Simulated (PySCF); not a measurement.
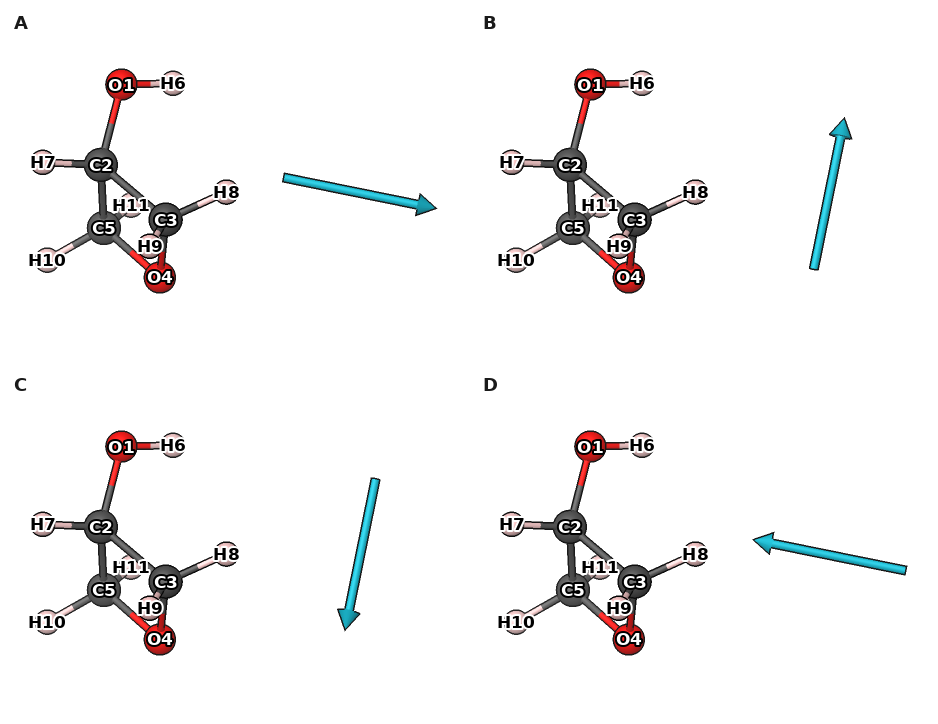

The same molecule four times, each with an arrow. The computed structure is the end point of a GFN2-xTB optimisation. No frequency run is at hand to confirm it as a minimum. Method: PBE0/def2-SVPD, gas phase (PySCF 2.14.0).

Which arrow points along the dipole moment, from the negative to the positive end?

B. The dipole moment is 0.42 D; it points from the side of O4, H9, H10 to the side of H6 (the outermost atoms at the two ends).

The TDDFT PBE0/def2-SVPD run behind this (11 atoms in its input) took 14 s on one thread (processor not recorded).
